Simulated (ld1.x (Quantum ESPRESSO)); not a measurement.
Run report: Pr, pseudopotential generation

- system: praseodymium (Pr, Z = 59), core [Kr] 4d10, reference valence 4f2 5s2 5p6 5d1 6s2 6p0, valence charge 13.
- method: PAW potential, PW91, scalar-relativistic, made with ld1.x (Quantum ESPRESSO) 7.5

**The input**
```
 &input
   title='Pr', zed=59., rel=1, dft='PW91', iswitch=3,
   config='[Xe] 4f2 5d1 6s2 6p0',
   nld=4, rlderiv=4.30, eminld=-5.0, emaxld=5.0, deld=0.02
 /
 &inputp
   pseudotype=3, lpaw=.true., tm=.true., lloc=-1, rcloc=1.00,
   nlcc=.false.,
   which_augfun='PSQ', rmatch_augfun=0.80,
   file_pseudopw='Pr.UPF', file_wfcaegen='ae.wfc', file_wfcncgen='nc.wfc', file_beta='beta', file_chi='chi', file_wfcusgen='us.wfc'
 /
8
5S  1  0   2.00   0.00  2.05  2.20  0.0
6S  2  0   2.00   0.00  2.05  2.20  0.0
5P  2  1   6.00   0.00  2.35  2.85  0.0
6P  3  1   0.00   0.00  2.35  2.85  0.0
5D  3  2   1.00   0.00  2.85  3.95  0.0
5D  3  2   0.00   0.35  2.85  3.95  0.0
4F  4  3   2.00   0.00  1.00  1.24  0.0
4F  4  3   0.00  -0.15  1.00  1.24  0.0
 &test
   configts(1)='4f2 5s2 5p6 5d1 6s2 6p0'
 /
```

**Input of the test run**
```
 &input
   title='Pr', zed=59., rel=1, dft='PW91', iswitch=2,
   config='[Xe] 4f2 5d1 6s2 6p0'
 /
 &test
   file_pseudo='Pr.UPF', nconf=8,
   configts(1)='4f2 5s2 5p6 5d1 6s2 6p0',
   configts(2)='4f3 5s2 5p6 5d0 6s2 6p0',
   configts(3)='4f3 5s2 5p6 5d0 6s1 6p0',
   configts(4)='4f3 5s2 5p6 5d0 6s0 6p0',
   configts(5)='4f2 5s2 5p6 5d1 6s1 6p0',
   configts(6)='4f2 5s2 5p6 5d0 6s2 6p0',
   configts(7)='4f3 5s1 5p6 5d0 6s2 6p0',
   configts(8)='4f3 5s2 5p6 5d0 6s0 6p1'
 /
```

Hardware: 1 CPU thread, shared host.

Command:
```bash
ld1.x < Pr.in > Pr.out
```

**The program's output**
```
     Program LD1 v.7.5
     --------------------------- All-electron run ----------------------------

     Pr
     scalar relativistic calculation

     atomic number is 59.00
     dft =PW91   lsd =0 sic =0 latt =0  beta=0.20 tr2=1.0E-14
     Exchange-correlation= PW91
                           (   1   4   2   2   0   0   0)
     mesh =1255 r(mesh) =  99.23220 a.u. xmin = -7.00 dx = 0.01250
     1 Ry =  13.60569312 eV, c = 137.03599908

     n l     nl                  e(Ry)          e(Ha)          e(eV)
     1 0     1S 1( 2.00)     -3074.2888     -1537.1444    -41827.8300
     2 0     2S 1( 2.00)      -494.9865      -247.4933     -6734.6346
     2 1     2P 1( 6.00)      -442.9529      -221.4764     -6026.6806
     3 0     3S 1( 2.00)      -107.2261       -53.6131     -1458.8857
     3 1     3P 1( 6.00)       -90.7484       -45.3742     -1234.6950
     4 0     4S 1( 2.00)       -21.7082       -10.8541      -295.3547
     4 1     4P 1( 6.00)       -16.3130        -8.1565      -221.9495
     3 2     3D 1(10.00)       -67.6094       -33.8047      -919.8733
     5 0     5S 1( 2.00)        -3.1030        -1.5515       -42.2181
     5 1     5P 1( 6.00)        -1.7644        -0.8822       -24.0062
     4 2     4D 1(10.00)        -8.5934        -4.2967      -116.9195
     4 3     4F 1( 2.00)        -0.4614        -0.2307        -6.2773
     5 2     5D 1( 1.00)        -0.2233        -0.1116        -3.0376
     6 0     6S 1( 2.00)        -0.2827        -0.1413        -3.8459
     6 1     6P 1( 0.00)        -0.1011        -0.0506        -1.3760

     final scf error:  2.0E-15 reached in  39 iterations

     Etot =  -18476.897915 Ry,   -9238.448958 Ha, -251391.002897 eV

     Ekin =   19625.038590 Ry,    9812.519295 Ha,  267012.252587 eV
     Encl =  -44800.770219 Ry,  -22400.385109 Ha, -609545.531269 eV
     Eh   =    7132.040065 Ry,    3566.020032 Ha,   97036.348462 eV
     Exc  =    -433.206351 Ry,    -216.603176 Ha,   -5894.072676 eV

     normalization and overlap integrals

     s(1S/1S) =  1.000000  <r> =   0.0241  <r2> =    0.0008  r(max) =   0.0153
     s(2S/2S) =  1.000000  <r> =   0.1031  <r2> =    0.0125  r(max) =   0.0872
     s(2P/2P) =  1.000000  <r> =   0.0905  <r2> =    0.0100  r(max) =   0.0705
     s(3S/3S) =  1.000000  <r> =   0.2724  <r2> =    0.0848  r(max) =   0.2491
     s(3P/3P) =  1.000000  <r> =   0.2705  <r2> =    0.0848  r(max) =   0.2429
     s(4S/4S) =  1.000000  <r> =   0.6213  <r2> =    0.4355  r(max) =   0.5755
     s(4P/4P) =  1.000000  <r> =   0.6576  <r2> =    0.4916  r(max) =   0.6050
     s(3D/3D) =  1.000000  <r> =   0.2475  <r2> =    0.0722  r(max) =   0.2014
     s(5S/5S) =  1.000000  <r> =   1.4808  <r2> =    2.4638  r(max) =   1.3297
     s(5P/5P) =  1.000000  <r> =   1.7198  <r2> =    3.3548  r(max) =   1.5068
     s(4D/4D) =  1.000000  <r> =   0.7229  <r2> =    0.6059  r(max) =   0.6360
     s(4F/4F) =  1.000000  <r> =   1.0466  <r2> =    1.4514  r(max) =   0.6770
     s(5D/5D) =  1.000000  <r> =   2.9150  <r2> =   10.3281  r(max) =   2.1116
     s(6S/6S) =  1.000000  <r> =   4.2705  <r2> =   20.6880  r(max) =   3.6600
     s(6P/6P) =  1.000000  <r> =   5.9058  <r2> =   40.0475  r(max) =   4.8185

     ------------------------ End of All-electron run ------------------------

     --------------------- Generating PAW atomic setup --------------------

      Generating local potential from pseudized AE potential:
      Matching radius rcloc =   1.0000

      Local pseudo, rcloc= 0.997 Estimated cut-off energy=    24.77 Ry

      Computing core charge for PAW:

       r > 1.04 : true rho core
       r < 1.04 : rho core = a sin(br)/r    a=  19.81  b=   2.61

      Integrated core pseudo-charge :  10.06
      Wfc-us  5S rcutus= 2.220  Estimated cut-off energy=    11.03 Ry
      Wfc-us  6S rcutus= 2.220  Estimated cut-off energy=    21.76 Ry
      Wfc-us  5P rcutus= 2.850  Estimated cut-off energy=    10.64 Ry
      Wfc-us  6P rcutus= 2.850  Estimated cut-off energy=    19.79 Ry
      Wfc-us  5D rcutus= 3.945  Estimated cut-off energy=     7.52 Ry
      Wfc-us  5D rcutus= 3.945  Estimated cut-off energy=    13.46 Ry
      Wfc-us  4F rcutus= 1.249  Estimated cut-off energy=   100.63 Ry
      Wfc-us  4F rcutus= 1.249  Estimated cut-off energy=   102.49 Ry

     Required augmentation: PSQ   radius:    0.800000

     Q pseudized with Bessel functions
     Expected ecutrho=     828.8801 due to l1=  3   l2=  3

     Estimated PAW energy = -510.172845 Ryd

     The PAW screened D coefficients
    21.48940     9.00302     0.00000     0.00000     0.00000     0.00000
     0.00000     0.00000
     9.00302     3.80163     0.00000     0.00000     0.00000     0.00000
     0.00000     0.00000
     0.00000     0.00000     1.44769     1.95180     0.00000     0.00000
     0.00000     0.00000
     0.00000     0.00000     1.95180     1.51045     0.00000     0.00000
     0.00000     0.00000
     0.00000     0.00000     0.00000     0.00000    -0.06858     0.25540
     0.00000     0.00000
     0.00000     0.00000     0.00000     0.00000     0.25540     0.32137
     0.00000     0.00000
     0.00000     0.00000     0.00000     0.00000     0.00000     0.00000
    -1.63848    -0.94802
     0.00000     0.00000     0.00000     0.00000     0.00000     0.00000
    -0.94802    -0.54689

     The PAW descreened D coefficients (US)
     4.47299     1.11635     0.00000     0.00000     0.00000     0.00000
     0.00000     0.00000
     1.11635     0.18576     0.00000     0.00000     0.00000     0.00000
     0.00000     0.00000
     0.00000     0.00000     4.22778   -10.52226     0.00000     0.00000
     0.00000     0.00000
     0.00000     0.00000   -10.52226   -57.67246     0.00000     0.00000
     0.00000     0.00000
     0.00000     0.00000     0.00000     0.00000     1.66005     2.36422
     0.00000     0.00000
     0.00000     0.00000     0.00000     0.00000     2.36422    -0.11850
     0.00000     0.00000
     0.00000     0.00000     0.00000     0.00000     0.00000     0.00000
    11.94355     7.28733
     0.00000     0.00000     0.00000     0.00000     0.00000     0.00000
     7.28733     4.44636

     ------------------- End of pseudopotential generation -------------------

     --------------------------- All-electron run ----------------------------

     Pr
     scalar relativistic calculation

     atomic number is 59.00
     dft = SLA  PW   GGX  GGC   lsd =0 sic =0 latt =0  beta=0.20 tr2=1.0E-14
     Exchange-correlation=  SLA  PW   GGX  GGC
                           (   1   4   2   2   0   0   0)
     mesh =1255 r(mesh) =  99.23220 a.u. xmin = -7.00 dx = 0.01250
     1 Ry =  13.60569312 eV, c = 137.03599908

     n l     nl                  e(Ry)          e(Ha)          e(eV)
     1 0     1S 1( 2.00)     -3074.2888     -1537.1444    -41827.8300
     2 0     2S 1( 2.00)      -494.9865      -247.4933     -6734.6346
     2 1     2P 1( 6.00)      -442.9529      -221.4764     -6026.6806
     3 0     3S 1( 2.00)      -107.2261       -53.6131     -1458.8857
     3 1     3P 1( 6.00)       -90.7484       -45.3742     -1234.6950
     4 0     4S 1( 2.00)       -21.7082       -10.8541      -295.3547
     4 1     4P 1( 6.00)       -16.3130        -8.1565      -221.9495
     3 2     3D 1(10.00)       -67.6094       -33.8047      -919.8733
     5 0     5S 1( 2.00)        -3.1030        -1.5515       -42.2181
     5 1     5P 1( 6.00)        -1.7644        -0.8822       -24.0062
     4 2     4D 1(10.00)        -8.5934        -4.2967      -116.9195
     4 3     4F 1( 2.00)        -0.4614        -0.2307        -6.2773
     5 2     5D 1( 1.00)        -0.2233        -0.1116        -3.0376
     6 0     6S 1( 2.00)        -0.2827        -0.1413        -3.8459
     6 1     6P 1( 0.00)        -0.1011        -0.0506        -1.3760

     final scf error:  2.0E-15 reached in  39 iterations

     Etot =  -18476.897915 Ry,   -9238.448958 Ha, -251391.002897 eV

     Ekin =   19625.038590 Ry,    9812.519295 Ha,  267012.252587 eV
     Encl =  -44800.770219 Ry,  -22400.385109 Ha, -609545.531269 eV
     Eh   =    7132.040065 Ry,    3566.020032 Ha,   97036.348462 eV
     Exc  =    -433.206351 Ry,    -216.603176 Ha,   -5894.072676 eV

     normalization and overlap integrals

     s(1S/1S) =  1.000000  <r> =   0.0241  <r2> =    0.0008  r(max) =   0.0153
     s(2S/2S) =  1.000000  <r> =   0.1031  <r2> =    0.0125  r(max) =   0.0872
     s(2P/2P) =  1.000000  <r> =   0.0905  <r2> =    0.0100  r(max) =   0.0705
     s(3S/3S) =  1.000000  <r> =   0.2724  <r2> =    0.0848  r(max) =   0.2491
     s(3P/3P) =  1.000000  <r> =   0.2705  <r2> =    0.0848  r(max) =   0.2429
     s(4S/4S) =  1.000000  <r> =   0.6213  <r2> =    0.4355  r(max) =   0.5755
     s(4P/4P) =  1.000000  <r> =   0.6576  <r2> =    0.4916  r(max) =   0.6050
     s(3D/3D) =  1.000000  <r> =   0.2475  <r2> =    0.0722  r(max) =   0.2014
     s(5S/5S) =  1.000000  <r> =   1.4808  <r2> =    2.4638  r(max) =   1.3297
     s(5P/5P) =  1.000000  <r> =   1.7198  <r2> =    3.3548  r(max) =   1.5068
     s(4D/4D) =  1.000000  <r> =   0.7229  <r2> =    0.6059  r(max) =   0.6360
     s(4F/4F) =  1.000000  <r> =   1.0466  <r2> =    1.4514  r(max) =   0.6770
     s(5D/5D) =  1.000000  <r> =   2.9150  <r2> =   10.3281  r(max) =   2.1116
     s(6S/6S) =  1.000000  <r> =   4.2705  <r2> =   20.6880  r(max) =   3.6600
     s(6P/6P) =  1.000000  <r> =   5.9058  <r2> =   40.0475  r(max) =   4.8185

     ------------------------ End of All-electron run ------------------------

     Computing logarithmic derivative in   4.27905
     Message from routine run_pseudo:
     Warning: convergence not achieved
     Computing logarithmic derivative in   4.27905
     Computing the partial wave expansion
     R is outside the sphere for l=    0 j= 0.00
     R is outside the sphere for l=    0 j= 0.00
     R is outside the sphere for l=    1 j= 0.00
     R is outside the sphere for l=    1 j= 0.00
     R is outside the sphere for l=    2 j= 0.00
     R is outside the sphere for l=    2 j= 0.00
     R is outside the sphere for l=    3 j= 0.00
     R is outside the sphere for l=    3 j= 0.00

     ---------------------- Testing the pseudopotential ----------------------

     Pr
     scalar relativistic calculation

     atomic number is 59.00   valence charge is 13.00
     dft = SLA  PW   GGX  GGC   lsd =0 sic =0 latt =0  beta=0.20 tr2=1.0E-14
     mesh =1255 r(mesh) =  99.23220 xmin = -7.00 dx = 0.01250

     n l     nl             e AE (Ry)        e PS (Ry)    De AE-PS (Ry)
     4 3     4F   1( 2.00)       -0.46137       -0.46130       -0.00007
     1 0     5S   1( 2.00)       -3.10297       -3.10291       -0.00006
     2 1     5P   1( 6.00)       -1.76443       -1.76437       -0.00005
     3 2     5D   1( 1.00)       -0.22326       -0.22324       -0.00002
     2 0     6S   1( 2.00)       -0.28267       -0.28266       -0.00001
     3 1     6P   1( 0.00)       -0.10113       -0.10112       -0.00001

     eps = 3.8E-11  iter =201

     Etot =  -18476.897915 Ry,   -9238.448958 Ha, -251391.002897 eV
     Etotps =  -510.172822 Ry,    -255.086411 Ha,   -6941.254862 eV

     Ekin =     174.473833 Ry,      87.236916 Ha,    2373.837429 eV
     Encl =    -330.599783 Ry,    -165.299891 Ha,   -4498.039188 eV
     Ehrt =      79.159455 Ry,      39.579727 Ha,    1077.019252 eV
     Ecxc =    -433.206328 Ry,    -216.603164 Ha,   -5894.072355 eV

     ---------------------- End of pseudopotential test ----------------------
```

**Output of the test run (extracts)**
```
     ---------------------- Testing the pseudopotential ----------------------

     Pr
     scalar relativistic calculation

     atomic number is 59.00   valence charge is 13.00
     dft =SLA  PW   GGX  GGC   lsd =0 sic =0 latt =0  beta=0.20 tr2=1.0E-14
     mesh =1255 r(mesh) =  99.23220 xmin = -7.00 dx = 0.01250

     n l     nl             e AE (Ry)        e PS (Ry)    De AE-PS (Ry)
     4 3     4F   1( 2.00)       -0.46137       -0.46130       -0.00007
     1 0     5S   1( 2.00)       -3.10297       -3.10291       -0.00006
     2 1     5P   1( 6.00)       -1.76443       -1.76437       -0.00005
     3 2     5D   1( 1.00)       -0.22326       -0.22324       -0.00002
     2 0     6S   1( 2.00)       -0.28267       -0.28266       -0.00001
     3 1     6P   1( 0.00)       -0.10113       -0.10112       -0.00001

     eps = 2.0E-12  iter =201

     Etot =  -18476.897915 Ry,   -9238.448957 Ha, -251391.002895 eV
     Etotps =  -510.172823 Ry,    -255.086411 Ha,   -6941.254863 eV

     Ekin =     174.473833 Ry,      87.236917 Ha,    2373.837431 eV
     Encl =    -330.599783 Ry,    -165.299891 Ha,   -4498.039191 eV
     Ehrt =      79.159455 Ry,      39.579727 Ha,    1077.019252 eV
     Ecxc =    -433.206328 Ry,    -216.603164 Ha,   -5894.072355 eV

     ---------------------- End of pseudopotential test ----------------------

     ---------------------- Testing the pseudopotential ----------------------

     Pr
     scalar relativistic calculation

     atomic number is 59.00   valence charge is 13.00
     dft =SLA  PW   GGX  GGC   lsd =0 sic =0 latt =0  beta=0.20 tr2=1.0E-14
     mesh =1255 r(mesh) =  99.23220 xmin = -7.00 dx = 0.01250

     n l     nl             e AE (Ry)        e PS (Ry)    De AE-PS (Ry)
     4 3     4F   1( 3.00)       -0.09572       -0.05148       -0.04424  !
     1 0     5S   1( 2.00)       -2.87185       -2.85876       -0.01309  !
     2 1     5P   1( 6.00)       -1.58065       -1.56530       -0.01536  !
     3 2     5D   1( 0.00)       -0.15132       -0.15132        0.00000
     2 0     6S   1( 2.00)       -0.25689       -0.25941        0.00251
     3 1     6P   1( 0.00)       -0.09354       -0.10085        0.00731  !

     eps = 7.5E-15  iter = 45

     Etot =  -18476.983070 Ry,   -9238.491535 Ha, -251392.161492 eV
     Etotps =  -510.227916 Ry,    -255.113958 Ha,   -6942.004452 eV
     dEtot_ae =      -0.085155 Ry
     dEtot_ps =      -0.055094 Ry,   Delta E=      -0.030061 Ry

     Ekin =     182.588031 Ry,      91.294016 Ha,    2484.236719 eV
     Encl =    -340.603251 Ry,    -170.301626 Ha,   -4634.143311 eV
     Ehrt =      81.918274 Ry,      40.959137 Ha,    1114.554903 eV
     Ecxc =    -434.130971 Ry,    -217.065485 Ha,   -5906.652764 eV

     ---------------------- End of pseudopotential test ----------------------
```

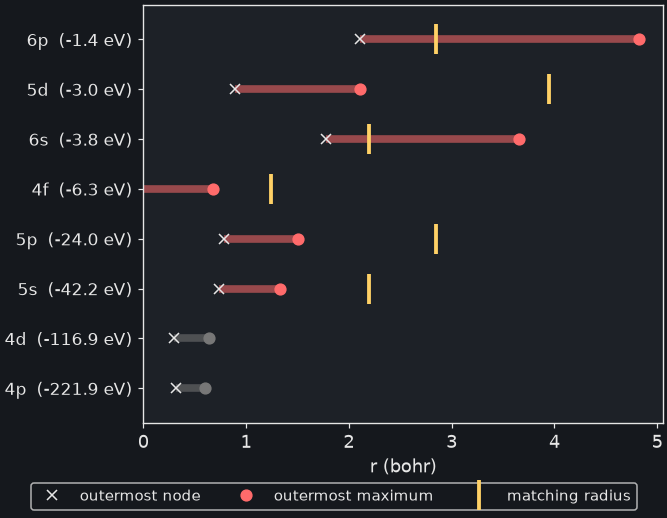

Fig. 1: Outer shells of the all-electron reference atom: each bar runs from the outermost node (or the nucleus) to the outermost maximum of u(r); the tick is the radius chosen for the pseudo-wave. Shells without a tick have no pseudo-wave of their own. Levels, nodes and maxima are from ld1.x, scalar-relativistic.

- Radii against the shells: 5s: 2.20 bohr, outside the maximum; 5p: 2.85 bohr, outside the maximum; 4f: 1.24 bohr, outside the maximum; 6s: 2.20 bohr, between node and maximum; 5d: 3.95 bohr, outside the maximum; 6p: 2.85 bohr, between node and maximum. The s, p and d channels couldn't be tested for ghost states or cutoffs, since the overlap operator isn't positive definite there.

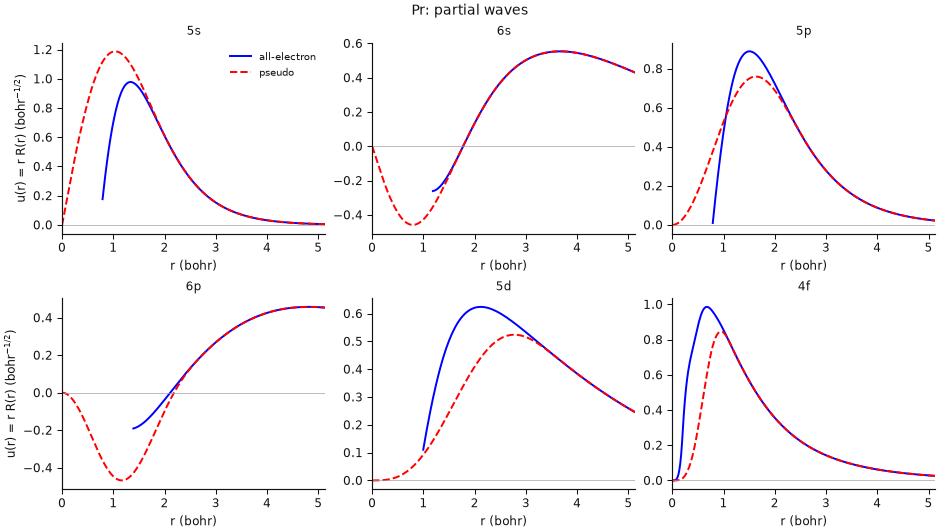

Fig. 2: Partial waves u(r) = r R(r), all-electron (solid) and pseudo (dashed). The innermost oscillations of some all-electron curves aren't drawn. Reference configuration 4f2 5s2 5p6 5d1 6s2 6p0.

- Matching radii: 5s at 2.20 bohr; 6s at 2.20 bohr; 5p at 2.85 bohr; 6p at 2.85 bohr; 5d at 3.95 bohr; 4f at 1.24 bohr. The curves merge smoothly, so the plot gives these only roughly.
- Nodes of the pseudo-waves: 5s has no node; 6s has a node at about 1.8 bohr; 5p has no node; 6p has a node at about 2.2 bohr; 5d has no node; 4f has no node. A node in 6s and 6p is allowed, since a lower shell of the same l is also in the valence. The potential isn't sound: its overlap operator has a negative eigenvalue, -2.8.

**Key numbers**

- outcome: generated, but the overlap operator is not positive, so unusable
- configuration tests: test run stopped at test 2 of 7 (negative norm?)
- lowest eigenvalue of the overlap operator S in a Bessel basis (separate test): -2.8 (d channel); it is negative, so in a basis up to 400 Ry S is not positive definite
- density cutoff estimated by the generator: 829 Ry
- largest excitation error among the tests solved: -409 meV (all-electron minus pseudo) for 4f3 5s2 5p6 5d0 6s2 6p0
- range over which the phases arctan(r u′/u) at the test radius agree within 0.05 rad (a looser test near the poles than one of phase shifts): p: up to about 1.2 Ry; f: over the whole range computed; s: not judged; d: not judged
- wall time: 5.6 s

**Remarks**

An excitation error of 409 meV in its own tests makes this a poorly transferable potential. The s, p and d channels couldn't be tested for ghost states or cutoffs, since the overlap operator isn't positive definite there. Warnings of the program, in the generation or the tests: convergence not achieved.
